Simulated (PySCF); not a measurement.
```xyz
8

Si    1.0921   -1.1333    0.1450
O     2.4857   -0.2478    0.3327
O     0.0119    0.1431   -0.0087
C    -1.3721    0.0270   -0.2001
H     2.3746    0.7128    0.3141
H    -1.6656    0.5178   -1.1423
H    -1.7084   -1.0258   -0.2428
H    -1.9100    0.5243    0.6234
```

Geometry: PBE0-D3(BJ)/def2-SVP.

Theory: PySCF 2.14.0, PBE0/pcSseg-2, SCF density, gas phase, non-relativistic.

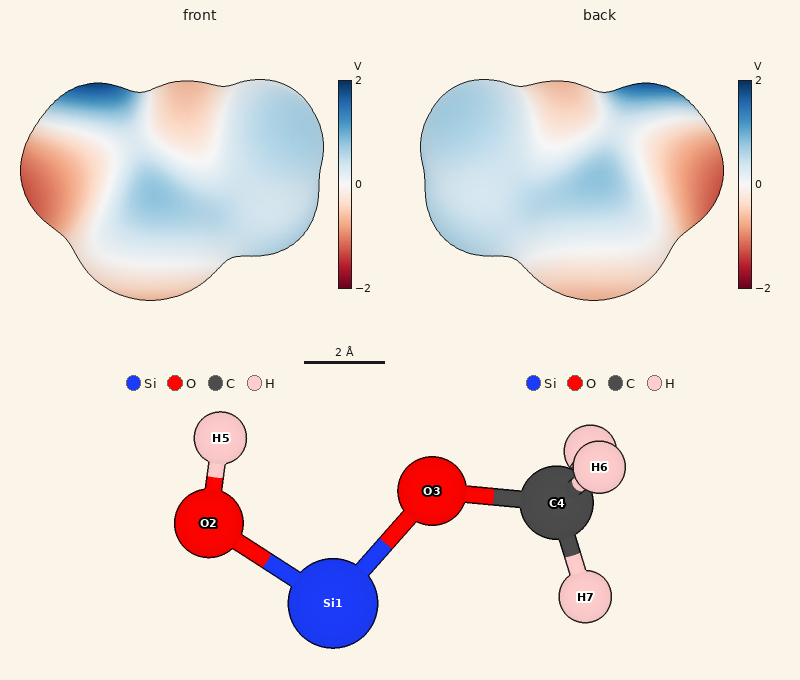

CH₄O₂Si. The electrostatic potential painted on the density surface at 0.001 e/bohr³, seen from the front and from behind; the colour scale runs from red (negative) to blue (positive). The bare structure is drawn below in the same view.

**Where is the surface potential most negative and most positive?**

The most negative region (about −1.2 V, or −28 kcal/mol for a unit charge) lies over O2, the most positive (about +1.8 V, or +42 kcal/mol for a unit charge) over H5. O2 is a likely acceptor of a hydrogen bond.

**What dipole moment does the calculation give?**

Its dipole moment is 2.08 D.

The PBE0/pcSseg-2 NMR shielding run behind this (8 atoms in its input) needed 34 s of wall time on one thread of Arm Neoverse N1, with a peak memory of 0.78 GiB. The host was shared with other jobs, which can slow a run.
